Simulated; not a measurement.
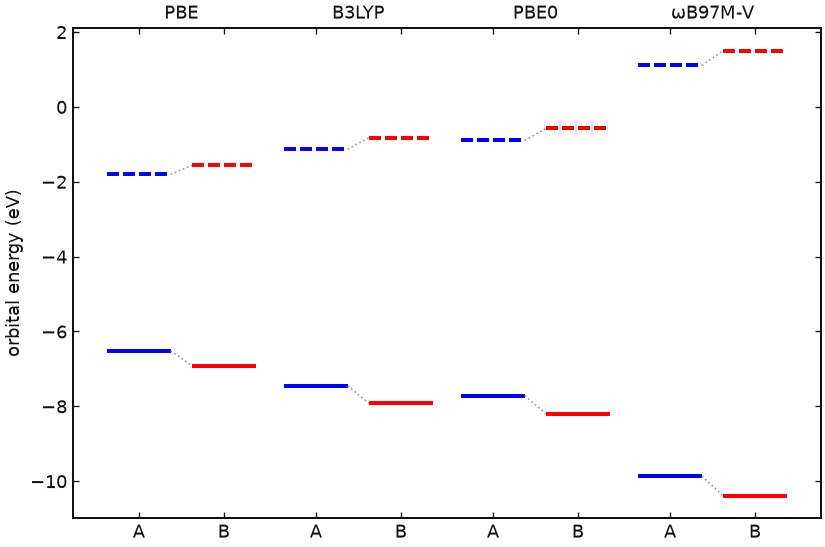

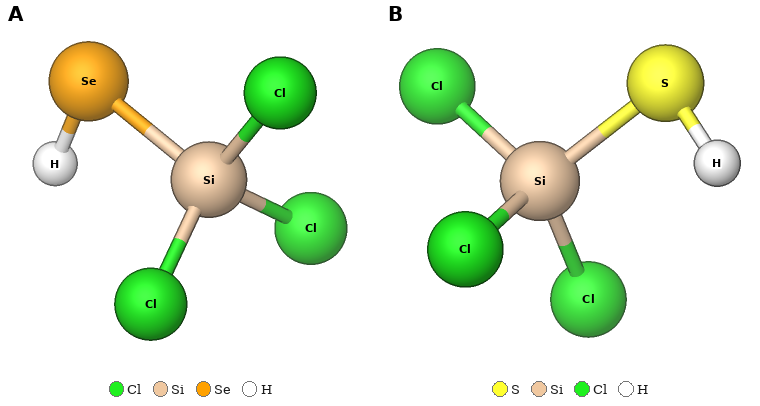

One change: A, SiHSeCl₃ (SMILES Cl[Si](Cl)(Cl)[SeH]), becomes B, SiHSCl₃ (SMILES S[Si](Cl)(Cl)Cl). SeH on Si is replaced by SH. HOMO (solid) and LUMO (dashed) computed in def2-TZVPP at PBE0-D4/def2-TZVP geometries, both minima by their frequencies, gas phase. Empty levels above zero depend strongly on the basis.

What does the change do to HOMO and LUMO?

PBE: the HOMO falls by 0.40 eV, the LUMO rises by 0.25 eV, and the separation goes from 4.71 to 5.36 eV. B3LYP: the HOMO falls by 0.47 eV, the LUMO rises by 0.31 eV, and the separation goes from 6.32 to 7.10 eV. PBE0: the HOMO falls by 0.49 eV, the LUMO rises by 0.32 eV, and the separation goes from 6.82 to 7.62 eV. ωB97M-V: the HOMO falls by 0.52 eV, the LUMO rises by 0.40 eV, and the separation goes from 10.97 to 11.89 eV.

Do the functionals agree on the effect?

They agree on the direction for both levels; the HOMO shift lies between −0.52 and −0.40 eV and the LUMO shift between 0.25 and 0.40 eV, while the separations themselves differ by up to 6.5 eV between functionals.
